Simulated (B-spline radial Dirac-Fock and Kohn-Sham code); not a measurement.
The thorium atom, configuration [Rn] 5f2 6d2, which is not the ground configuration. Computed with a radial B-spline solver: independent-particle rates on relativistic LDA orbitals of the hole state (multipoles to L = 3), energies from Dirac–Fock ΔSCF. Widths ruled by Coster–Kronig decay come out up to twice the measured ones in this model.

What should this plot look like? X-ray emission lines that fill an M1 (3s) hole, broadened by a Gaussian of 29 eV full width. Multiplet splitting by the open shell is left out.

The strongest line is M1-N2 at 4.0138 keV with 39.2 % of the photons, then M1-N3 at 4.2176 keV (23 %), M1-M3 at 1.1378 keV (16 %), M1-O2 at 4.9551 keV (10 %), M1-O3 at 5.0011 keV (6.8 %). The hole has a width of 19.3 eV and a fluorescence yield of 0.00518.

The computed plot:

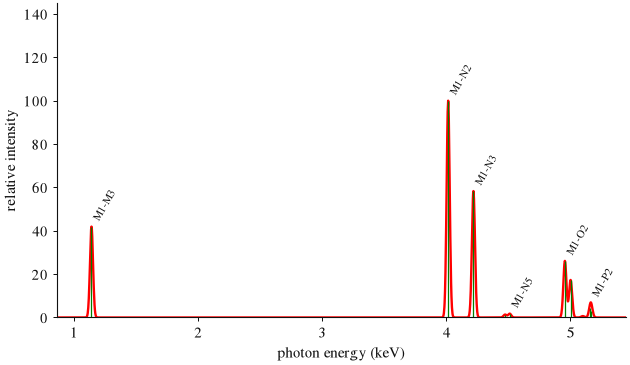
